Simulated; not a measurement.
## SnSiH₄F: single-point calculation

System: SnSiH₄F, multiplicity 2.
Method: HF/STO-3G, UHF.

A bond length was changed on purpose from its optimised value.

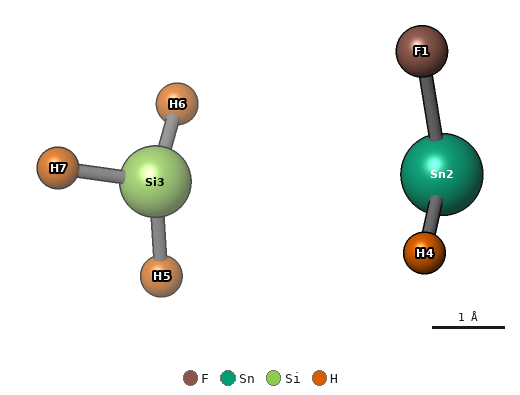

Figure 1. The input geometry (ball-and-stick view, seen at a tilt; atoms are numbered from 1 in the order of the input). Sticks mark near contacts. Bond lengths as drawn: F–Sn 1.94 Å, H–Si 1.48 to 1.49 Å and H–Sn 1.73 Å.

### The input
```yaml
crystal:
  periodic: [false, false, false]
  atoms:
    - symbol: F
      position_ang: [-2.702982, -4.509607, 1.113400]
    - symbol: Sn
      position_ang: [-1.201182, -4.496707, -0.115400]
    - symbol: Si
      position_ang: [0.610300, 0.926300, 0.055100]
    - symbol: H
      position_ang: [-1.954882, -4.994407, -1.592300]
    - symbol: H
      position_ang: [1.728400, 1.060500, -0.914800]
    - symbol: H
      position_ang: [1.101600, 1.204000, 1.427100]
    - symbol: H
      position_ang: [-0.484400, 1.867800, -0.297800]
basis:
  gaussian:
    orbitals: STO-3G
total_charge: 0
magnetization:
  spin_polarized: true
  initial_magnetization: 1
hamiltonian:
  xc: hf
accuracy: high
output:
  orbitals: {seedname: orbitals}
```

Launched with:
```bash
dft run job.yaml --threads 1 --pin off --max-ram 2610MiB --events-out events.jsonl --progress --plain --runs-dir runs
```

### Output
```
Functional definition: HF
  name "HF"
  exchange = exact_x
  correlation = 0
775 factors; integrals over basis functions are off by at most 3.7e-8 eV
mean field evaluation 1: about -172766.5384 eV, gradient 1.2e1 eV
mean field evaluation 2: about -172766.5972 eV, gradient 1.2e1 eV
mean field evaluation 4: about -172768.6237 eV, gradient 1.3e0 eV
mean field evaluation 8: about -172768.6689 eV, gradient 3.2e-2 eV
mean field evaluation 16: about -172768.6637 eV, gradient 3.0e-4 eV
mean field evaluation 32: about -172761.7024 eV, gradient 6.9e0 eV
mean field evaluation 64: about -172768.6961 eV, gradient 3.8e-2 eV
mean field evaluation 96: about -172768.6632 eV, gradient 1.7e-1 eV
mean field -172768.69734987 eV, -6349.1325207785 hartree, gradient 2.7e-8 eV, S^2 0.988494; 4 other end points of the search recorded, 0 dependent functions left out
reference -172768.69734987 eV, -6349.1325207785 hartree; 39, 38 occupied and 6, 7 virtual orbitals, 775 factors
Total energy: -172768.69734987 eV, -6349.1325207785 hartree
```

### Summary

- outcome: converged
- total energy: −6349.132521 hartree
- basis functions: 45
- ⟨S²⟩: 0.988
- SCF solution under orbital rotations: stable
- HOMO (either spin): −5.30 eV
- LUMO (either spin): 4.81 eV
- hardware: 1 thread of Arm Neoverse V2, 24 GiB of memory available, shared host
- wall time: 3.6 s
- peak memory: 0.14 GiB

### Notes

⟨S²⟩ is 0.99 against 0.75 for a pure state: the solution is spin-contaminated.
